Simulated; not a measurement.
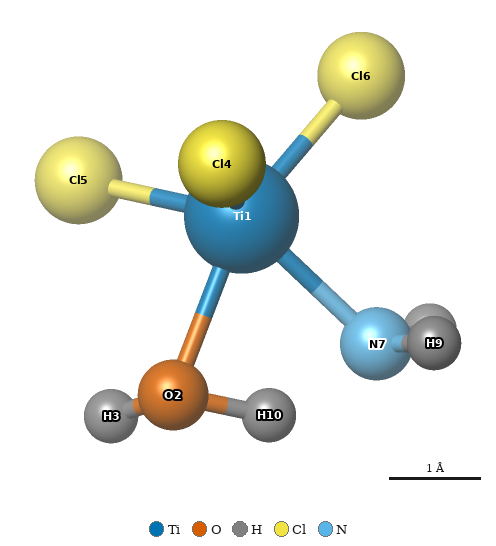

Fig. 1: The structure as given in the input (ball-and-stick view, seen on its broad side; atoms are numbered from 1 in the order of the input). Sticks mark near contacts. Bond lengths as drawn: Cl–Ti 2.18 to 2.23 Å, H–N 1.03 Å, H–O 0.98 to 1.12 Å, N–Ti 2.07 Å and O–Ti 2.12 Å.

**Molecular dynamics of TiNH4Cl3O (part 1 of 3)**

System: TiNH4Cl3O.
Method: RKS PBE-D4/def2-SVP.

It belongs to a series of runs on one base structure; here: dynamics from the highest image of the converged band. Figures and captions count atoms from 1; the log counts them from 0 in places.

The input:
```yaml
crystal:
  periodic: [false, false, false]
  atoms:
    - { symbol: Ti, position_ang: [0.283442, -0.358201, -0.041251] }
    - { symbol: O, position_ang: [0.464426, 0.150074, 2.009341] }
    - { symbol: H, position_ang: [-0.342729, 0.504189, 2.429044] }
    - { symbol: Cl, position_ang: [2.0315, 0.701094, -0.799749] }
    - { symbol: Cl, position_ang: [-1.579409, 0.866668, 0.022707] }
    - { symbol: Cl, position_ang: [-0.310685, -1.718374, -1.690201] }
    - { symbol: "N", position_ang: [0.842354, -1.981796, 1.107145] }
    - { symbol: H, position_ang: [0.261881, -2.817337, 0.954487] }
    - { symbol: H, position_ang: [1.815207, -2.255857, 0.899782] }
    - { symbol: H, position_ang: [0.620313, -0.95496, 2.076297] }
basis:
  gaussian: { orbitals: def2-SVP }
hamiltonian:
  xc: pbe
  dispersion: d4
md:
  timestep: 0.5
  n_steps: 200
  ensemble: nve
  temperature: 300.0
  initial_velocities: maxwell_boltzmann
  seed: 7347
```

Launch command:
```bash
dft run input.yaml --threads 4 --pin off --max-ram 5120MiB --backend cpu --events-out ev --progress --plain --runs-dir out
```

The program's output:
```
Engine: dft, aarch64-unknown-linux-gnu
Functional definition: PBE
  parameter kappa = 0.804
  parameter beta = 0.06672455060314922
  exchange = pbe_x(kappa = kappa, mu = beta*pi^2/3)
  correlation = pbe_c(beta = beta)
1512 factors; their error is unknown
mean field evaluation 1: about -64238.0248 eV, gradient 7.7e1 eV
mean field evaluation 2: about -63939.2582 eV, gradient 3.5e2 eV
mean field evaluation 4: about -64157.7952 eV, gradient 2.4e2 eV
mean field evaluation 8: about -64249.6366 eV, gradient 1.1e-1 eV
mean field -64249.56788947 eV, -2361.1280700168 hartree, gradient 2.3e-5 eV, S^2 0.000000; 0 other end points of the search recorded, 0 dependent functions left out
the calculation of the forces begins
reference -64249.56799356 eV, -2361.1280738421 hartree; 46, 46 occupied and 87, 87 virtual orbitals, 1512 factors
md step     0: t =     0.00 fs  T =   300.0 K  F+E_penalty+E_count = -64249.89918725 eV  E_kin = 0.310224 eV  conserved = -64249.58896325 eV  (52 SCF iters)
these checks for a lower state are left out or cut short: starts, cluster_reference, orbital_swaps, neighbouring_geometries, increment
1512 factors; their error is unknown
mean field evaluation 16: about -64249.5649 eV, gradient 1.6e-1 eV
mean field -64249.56500146 eV, -2361.1279638843 hartree, gradient 2.5e-5 eV, S^2 0.000000; 0 other end points of the search recorded, 0 dependent functions left out
the calculation of the forces begins
reference -64249.56510551 eV, -2361.1279677080 hartree; 46, 46 occupied and 87, 87 virtual orbitals, 1512 factors
md step     1: t =     0.50 fs  T =   297.2 K  F+E_penalty+E_count = -64249.89605733 eV  E_kin = 0.307289 eV  conserved = -64249.58876843 eV  (33 SCF iters, 3 dispersion substeps)
[... from here on the SCF iterations and repeated set-up lines of each step are left out, up to the last step ...]
md step     2: t =     1.00 fs  T =   290.1 K  F+E_penalty+E_count = -64249.88848266 eV  E_kin = 0.299982 eV  conserved = -64249.58850048 eV  (33 SCF iters, 3 dispersion substeps)
md step     3: t =     1.50 fs  T =   282.5 K  F+E_penalty+E_count = -64249.88030671 eV  E_kin = 0.292078 eV  conserved = -64249.58822873 eV  (33 SCF iters, 3 dispersion substeps)
md step     4: t =     2.00 fs  T =   278.1 K  F+E_penalty+E_count = -64249.87554947 eV  E_kin = 0.287528 eV  conserved = -64249.58802155 eV  (33 SCF iters, 3 dispersion substeps)
md step     5: t =     2.50 fs  T =   279.8 K  F+E_penalty+E_count = -64249.87731158 eV  E_kin = 0.289386 eV  conserved = -64249.58792545 eV  (33 SCF iters, 3 dispersion substeps)
md step     6: t =     3.00 fs  T =   289.2 K  F+E_penalty+E_count = -64249.88702814 eV  E_kin = 0.299075 eV  conserved = -64249.58795357 eV  (33 SCF iters, 3 dispersion substeps)
md step     7: t =     3.50 fs  T =   305.8 K  F+E_penalty+E_count = -64249.90426027 eV  E_kin = 0.316174 eV  conserved = -64249.58808601 eV  (35 SCF iters, 3 dispersion substeps)
md step     8: t =     4.00 fs  T =   327.6 K  F+E_penalty+E_count = -64249.92703289 eV  E_kin = 0.338755 eV  conserved = -64249.58827823 eV  (35 SCF iters, 3 dispersion substeps)
md step     9: t =     4.50 fs  T =   352.1 K  F+E_penalty+E_count = -64249.95256948 eV  E_kin = 0.364087 eV  conserved = -64249.58848217 eV  (35 SCF iters, 3 dispersion substeps)
md step    10: t =     5.00 fs  T =   376.6 K  F+E_penalty+E_count = -64249.97811098 eV  E_kin = 0.389440 eV  conserved = -64249.58867089 eV  (35 SCF iters, 3 dispersion substeps)
md step    11: t =     5.50 fs  T =   398.9 K  F+E_penalty+E_count = -64250.00140916 eV  E_kin = 0.412545 eV  conserved = -64249.58886460 eV  (36 SCF iters, 3 dispersion substeps)
md step    12: t =     6.00 fs  T =   417.2 K  F+E_penalty+E_count = -64250.02051923 eV  E_kin = 0.431393 eV  conserved = -64249.58912643 eV  (35 SCF iters, 3 dispersion substeps)
md step    13: t =     6.50 fs  T =   428.8 K  F+E_penalty+E_count = -64250.03296463 eV  E_kin = 0.443464 eV  conserved = -64249.58950021 eV  (36 SCF iters, 3 dispersion substeps)
md step    14: t =     7.00 fs  T =   430.7 K  F+E_penalty+E_count = -64250.03523518 eV  E_kin = 0.445354 eV  conserved = -64249.58988130 eV  (35 SCF iters, 3 dispersion substeps)
md step    15: t =     7.50 fs  T =   420.1 K  F+E_penalty+E_count = -64250.02438868 eV  E_kin = 0.434450 eV  conserved = -64249.58993825 eV  (34 SCF iters, 3 dispersion substeps)
md step    16: t =     8.00 fs  T =   399.7 K  F+E_penalty+E_count = -64250.00263283 eV  E_kin = 0.413335 eV  conserved = -64249.58929817 eV  (33 SCF iters, 3 dispersion substeps)
md step    17: t =     8.50 fs  T =   380.9 K  F+E_penalty+E_count = -64249.98193758 eV  E_kin = 0.393876 eV  conserved = -64249.58806144 eV  (34 SCF iters, 3 dispersion substeps)
md step    18: t =     9.00 fs  T =   381.5 K  F+E_penalty+E_count = -64249.98162199 eV  E_kin = 0.394515 eV  conserved = -64249.58710692 eV  (34 SCF iters, 3 dispersion substeps)
md step    19: t =     9.50 fs  T =   414.0 K  F+E_penalty+E_count = -64250.01555460 eV  E_kin = 0.428144 eV  conserved = -64249.58741067 eV  (33 SCF iters, 3 dispersion substeps)
md step    20: t =    10.00 fs  T =   473.8 K  F+E_penalty+E_count = -64250.07885360 eV  E_kin = 0.489952 eV  conserved = -64249.58890161 eV  (34 SCF iters, 3 dispersion substeps)
md step    21: t =    10.50 fs  T =   540.3 K  F+E_penalty+E_count = -64250.14918491 eV  E_kin = 0.558690 eV  conserved = -64249.59049461 eV  (34 SCF iters, 3 dispersion substeps)
md step    22: t =    11.00 fs  T =   590.7 K  F+E_penalty+E_count = -64250.20209216 eV  E_kin = 0.610837 eV  conserved = -64249.59125536 eV  (33 SCF iters, 3 dispersion substeps)
md step    23: t =    11.50 fs  T =   612.8 K  F+E_penalty+E_count = -64250.22476602 eV  E_kin = 0.633697 eV  conserved = -64249.59106896 eV  (34 SCF iters, 3 dispersion substeps)
md step    24: t =    12.00 fs  T =   607.5 K  F+E_penalty+E_count = -64250.21851620 eV  E_kin = 0.628171 eV  conserved = -64249.59034545 eV  (34 SCF iters, 3 dispersion substeps)
md step    25: t =    12.50 fs  T =   583.9 K  F+E_penalty+E_count = -64250.19330554 eV  E_kin = 0.603795 eV  conserved = -64249.58951048 eV  (34 SCF iters, 3 dispersion substeps)
md step    26: t =    13.00 fs  T =   553.8 K  F+E_penalty+E_count = -64250.16145454 eV  E_kin = 0.572663 eV  conserved = -64249.58879138 eV  (34 SCF iters, 3 dispersion substeps)
md step    27: t =    13.50 fs  T =   527.8 K  F+E_penalty+E_count = -64250.13399604 eV  E_kin = 0.545755 eV  conserved = -64249.58824124 eV  (33 SCF iters, 3 dispersion substeps)
md step    28: t =    14.00 fs  T =   514.2 K  F+E_penalty+E_count = -64250.11957620 eV  E_kin = 0.531732 eV  conserved = -64249.58784466 eV  (34 SCF iters, 3 dispersion substeps)
md step    29: t =    14.50 fs  T =   519.2 K  F+E_penalty+E_count = -64250.12446666 eV  E_kin = 0.536862 eV  conserved = -64249.58760428 eV  (33 SCF iters, 3 dispersion substeps)
md step    30: t =    15.00 fs  T =   546.2 K  F+E_penalty+E_count = -64250.15240103 eV  E_kin = 0.564819 eV  conserved = -64249.58758197 eV  (24 SCF iters, 3 dispersion substeps)
md step    31: t =    15.50 fs  T =   595.4 K  F+E_penalty+E_count = -64250.20359212 eV  E_kin = 0.615698 eV  conserved = -64249.58789429 eV  (34 SCF iters, 3 dispersion substeps)
md step    32: t =    16.00 fs  T =   661.8 K  F+E_penalty+E_count = -64250.27304384 eV  E_kin = 0.684387 eV  conserved = -64249.58865678 eV  (34 SCF iters, 3 dispersion substeps)
md step    33: t =    16.50 fs  T =   734.1 K  F+E_penalty+E_count = -64250.34904615 eV  E_kin = 0.759162 eV  conserved = -64249.58988460 eV  (33 SCF iters, 3 dispersion substeps)
md step    34: t =    17.00 fs  T =   795.0 K  F+E_penalty+E_count = -64250.41340186 eV  E_kin = 0.822046 eV  conserved = -64249.59135548 eV  (34 SCF iters, 3 dispersion substeps)
md step    35: t =    17.50 fs  T =   824.8 K  F+E_penalty+E_count = -64250.44541551 eV  E_kin = 0.852940 eV  conserved = -64249.59247583 eV  (34 SCF iters, 3 dispersion substeps)
md step    36: t =    18.00 fs  T =   811.3 K  F+E_penalty+E_count = -64250.43132675 eV  E_kin = 0.838986 eV  conserved = -64249.59234052 eV  (33 SCF iters, 3 dispersion substeps)
md step    37: t =    18.50 fs  T =   761.1 K  F+E_penalty+E_count = -64250.37743914 eV  E_kin = 0.787065 eV  conserved = -64249.59037397 eV  (33 SCF iters, 3 dispersion substeps)
md step    38: t =    19.00 fs  T =   705.3 K  F+E_penalty+E_count = -64250.31682406 eV  E_kin = 0.729365 eV  conserved = -64249.58745946 eV  (33 SCF iters, 3 dispersion substeps)
md step    39: t =    19.50 fs  T =   685.1 K  F+E_penalty+E_count = -64250.29443805 eV  E_kin = 0.708499 eV  conserved = -64249.58593888 eV  (33 SCF iters, 3 dispersion substeps)
md step    40: t =    20.00 fs  T =   721.4 K  F+E_penalty+E_count = -64250.33316098 eV  E_kin = 0.745939 eV  conserved = -64249.58722246 eV  (33 SCF iters, 3 dispersion substeps)
md step    41: t =    20.50 fs  T =   796.9 K  F+E_penalty+E_count = -64250.41409262 eV  E_kin = 0.824094 eV  conserved = -64249.58999821 eV  (31 SCF iters, 3 dispersion substeps)
md step    42: t =    21.00 fs  T =   872.9 K  F+E_penalty+E_count = -64250.49465608 eV  E_kin = 0.902649 eV  conserved = -64249.59200664 eV  (32 SCF iters, 3 dispersion substeps)
md step    43: t =    21.50 fs  T =   917.7 K  F+E_penalty+E_count = -64250.54130961 eV  E_kin = 0.948928 eV  conserved = -64249.59238205 eV  (33 SCF iters, 3 dispersion substeps)
md step    44: t =    22.00 fs  T =   921.2 K  F+E_penalty+E_count = -64250.54421461 eV  E_kin = 0.952595 eV  conserved = -64249.59162001 eV  (33 SCF iters, 3 dispersion substeps)
md step    45: t =    22.50 fs  T =   890.9 K  F+E_penalty+E_count = -64250.51177276 eV  E_kin = 0.921297 eV  conserved = -64249.59047542 eV  (24 SCF iters, 3 dispersion substeps)
md step    46: t =    23.00 fs  T =   841.7 K  F+E_penalty+E_count = -64250.45978385 eV  E_kin = 0.870391 eV  conserved = -64249.58939318 eV  (33 SCF iters, 3 dispersion substeps)
md step    47: t =    23.50 fs  T =   788.8 K  F+E_penalty+E_count = -64250.40425565 eV  E_kin = 0.815727 eV  conserved = -64249.58852896 eV  (32 SCF iters, 3 dispersion substeps)
md step    48: t =    24.00 fs  T =   745.1 K  F+E_penalty+E_count = -64250.35841602 eV  E_kin = 0.770491 eV  conserved = -64249.58792509 eV  (33 SCF iters, 3 dispersion substeps)
md step    49: t =    24.50 fs  T =   719.5 K  F+E_penalty+E_count = -64250.33162774 eV  E_kin = 0.744006 eV  conserved = -64249.58762204 eV  (32 SCF iters, 3 dispersion substeps)
md step    50: t =    25.00 fs  T =   716.5 K  F+E_penalty+E_count = -64250.32855544 eV  E_kin = 0.740875 eV  conserved = -64249.58768023 eV  (32 SCF iters, 3 dispersion substeps)
md step    51: t =    25.50 fs  T =   735.0 K  F+E_penalty+E_count = -64250.34818142 eV  E_kin = 0.760020 eV  conserved = -64249.58816192 eV  (32 SCF iters, 3 dispersion substeps)
md step    52: t =    26.00 fs  T =   767.7 K  F+E_penalty+E_count = -64250.38294431 eV  E_kin = 0.793849 eV  conserved = -64249.58909527 eV  (34 SCF iters, 3 dispersion substeps)
md step    53: t =    26.50 fs  T =   800.8 K  F+E_penalty+E_count = -64250.41855602 eV  E_kin = 0.828139 eV  conserved = -64249.59041741 eV  (34 SCF iters, 3 dispersion substeps)
md step    54: t =    27.00 fs  T =   815.8 K  F+E_penalty+E_count = -64250.43546655 eV  E_kin = 0.843617 eV  conserved = -64249.59184913 eV  (34 SCF iters, 3 dispersion substeps)
md step    55: t =    27.50 fs  T =   794.0 K  F+E_penalty+E_count = -64250.41380893 eV  E_kin = 0.821068 eV  conserved = -64249.59274097 eV  (34 SCF iters, 3 dispersion substeps)
md step    56: t =    28.00 fs  T =   726.7 K  F+E_penalty+E_count = -64250.34364008 eV  E_kin = 0.751471 eV  conserved = -64249.59216924 eV  (33 SCF iters, 3 dispersion substeps)
md step    57: t =    28.50 fs  T =   626.9 K  F+E_penalty+E_count = -64250.23801267 eV  E_kin = 0.648270 eV  conserved = -64249.58974246 eV  (33 SCF iters, 3 dispersion substeps)
md step    58: t =    29.00 fs  T =   531.7 K  F+E_penalty+E_count = -64250.13655216 eV  E_kin = 0.549771 eV  conserved = -64249.58678123 eV  (33 SCF iters, 3 dispersion substeps)
md step    59: t =    29.50 fs  T =   482.1 K  F+E_penalty+E_count = -64250.08434933 eV  E_kin = 0.498525 eV  conserved = -64249.58582462 eV  (33 SCF iters, 3 dispersion substeps)
md step    60: t =    30.00 fs  T =   491.3 K  F+E_penalty+E_count = -64250.09574834 eV  E_kin = 0.508000 eV  conserved = -64249.58774881 eV  (24 SCF iters, 3 dispersion substeps)
md step    61: t =    30.50 fs  T =   533.5 K  F+E_penalty+E_count = -64250.14224532 eV  E_kin = 0.551640 eV  conserved = -64249.59060545 eV  (31 SCF iters, 3 dispersion substeps)
md step    62: t =    31.00 fs  T =   568.0 K  F+E_penalty+E_count = -64250.17957374 eV  E_kin = 0.587387 eV  conserved = -64249.59218694 eV  (31 SCF iters, 3 dispersion substeps)
md step    63: t =    31.50 fs  T =   568.8 K  F+E_penalty+E_count = -64250.18024055 eV  E_kin = 0.588180 eV  conserved = -64249.59206023 eV  (32 SCF iters, 3 dispersion substeps)
md step    64: t =    32.00 fs  T =   533.1 K  F+E_penalty+E_count = -64250.14221436 eV  E_kin = 0.551241 eV  conserved = -64249.59097356 eV  (32 SCF iters, 3 dispersion substeps)
md step    65: t =    32.50 fs  T =   473.6 K  F+E_penalty+E_count = -64250.07944081 eV  E_kin = 0.489757 eV  conserved = -64249.58968416 eV  (32 SCF iters, 3 dispersion substeps)
md step    66: t =    33.00 fs  T =   408.1 K  F+E_penalty+E_count = -64250.01054977 eV  E_kin = 0.421986 eV  conserved = -64249.58856421 eV  (33 SCF iters, 3 dispersion substeps)
md step    67: t =    33.50 fs  T =   352.8 K  F+E_penalty+E_count = -64249.95256823 eV  E_kin = 0.364838 eV  conserved = -64249.58773003 eV  (33 SCF iters, 3 dispersion substeps)
md step    68: t =    34.00 fs  T =   320.4 K  F+E_penalty+E_count = -64249.91851708 eV  E_kin = 0.331292 eV  conserved = -64249.58722465 eV  (33 SCF iters, 3 dispersion substeps)
md step    69: t =    34.50 fs  T =   318.4 K  F+E_penalty+E_count = -64249.91636531 eV  E_kin = 0.329268 eV  conserved = -64249.58709762 eV  (33 SCF iters, 3 dispersion substeps)
md step    70: t =    35.00 fs  T =   348.8 K  F+E_penalty+E_count = -64249.94809383 eV  E_kin = 0.360686 eV  conserved = -64249.58740750 eV  (33 SCF iters, 3 dispersion substeps)
md step    71: t =    35.50 fs  T =   406.7 K  F+E_penalty+E_count = -64250.00876271 eV  E_kin = 0.420567 eV  conserved = -64249.58819605 eV  (33 SCF iters, 3 dispersion substeps)
md step    72: t =    36.00 fs  T =   480.2 K  F+E_penalty+E_count = -64250.08598837 eV  E_kin = 0.496551 eV  conserved = -64249.58943731 eV  (33 SCF iters, 3 dispersion substeps)
md step    73: t =    36.50 fs  T =   551.0 K  F+E_penalty+E_count = -64250.16069796 eV  E_kin = 0.569766 eV  conserved = -64249.59093159 eV  (33 SCF iters, 3 dispersion substeps)
md step    74: t =    37.00 fs  T =   598.3 K  F+E_penalty+E_count = -64250.21082807 eV  E_kin = 0.618672 eV  conserved = -64249.59215626 eV  (34 SCF iters, 3 dispersion substeps)
md step    75: t =    37.50 fs  T =   607.0 K  F+E_penalty+E_count = -64250.21994044 eV  E_kin = 0.627683 eV  conserved = -64249.59225773 eV  (23 SCF iters, 3 dispersion substeps)
md step    76: t =    38.00 fs  T =   579.6 K  F+E_penalty+E_count = -64250.18992341 eV  E_kin = 0.599326 eV  conserved = -64249.59059721 eV  (33 SCF iters, 3 dispersion substeps)
md step    77: t =    38.50 fs  T =   542.5 K  F+E_penalty+E_count = -64250.14885871 eV  E_kin = 0.560999 eV  conserved = -64249.58785934 eV  (33 SCF iters, 3 dispersion substeps)
md step    78: t =    39.00 fs  T =   534.5 K  F+E_penalty+E_count = -64250.13895188 eV  E_kin = 0.552704 eV  conserved = -64249.58624775 eV  (34 SCF iters, 3 dispersion substeps)
md step    79: t =    39.50 fs  T =   577.4 K  F+E_penalty+E_count = -64250.18438736 eV  E_kin = 0.597096 eV  conserved = -64249.58729153 eV  (34 SCF iters, 3 dispersion substeps)
md step    80: t =    40.00 fs  T =   657.7 K  F+E_penalty+E_count = -64250.27000071 eV  E_kin = 0.680112 eV  conserved = -64249.58988884 eV  (34 SCF iters, 3 dispersion substeps)
md step    81: t =    40.50 fs  T =   739.3 K  F+E_penalty+E_count = -64250.35639193 eV  E_kin = 0.764544 eV  conserved = -64249.59184815 eV  (33 SCF iters, 3 dispersion substeps)
md step    82: t =    41.00 fs  T =   792.1 K  F+E_penalty+E_count = -64250.41138179 eV  E_kin = 0.819109 eV  conserved = -64249.59227314 eV  (34 SCF iters, 3 dispersion substeps)
md step    83: t =    41.50 fs  T =   805.8 K  F+E_penalty+E_count = -64250.42491584 eV  E_kin = 0.833300 eV  conserved = -64249.59161545 eV  (34 SCF iters, 3 dispersion substeps)
md step    84: t =    42.00 fs  T =   786.8 K  F+E_penalty+E_count = -64250.40422969 eV  E_kin = 0.813656 eV  conserved = -64249.59057354 eV  (34 SCF iters, 3 dispersion substeps)
md step    85: t =    42.50 fs  T =   748.8 K  F+E_penalty+E_count = -64250.36382376 eV  E_kin = 0.774270 eV  conserved = -64249.58955342 eV  (34 SCF iters, 3 dispersion substeps)
md step    86: t =    43.00 fs  T =   706.1 K  F+E_penalty+E_count = -64250.31886238 eV  E_kin = 0.730143 eV  conserved = -64249.58871969 eV  (34 SCF iters, 3 dispersion substeps)
```

Time and hardware: the PBE-D4/def2-SVP dynamics run behind this (10 atoms in its input) took 6.4 min on 4 threads of Arm Neoverse V2, with a peak memory of 0.22 GiB. The host was shared, so the time is rough. The program was a development build.
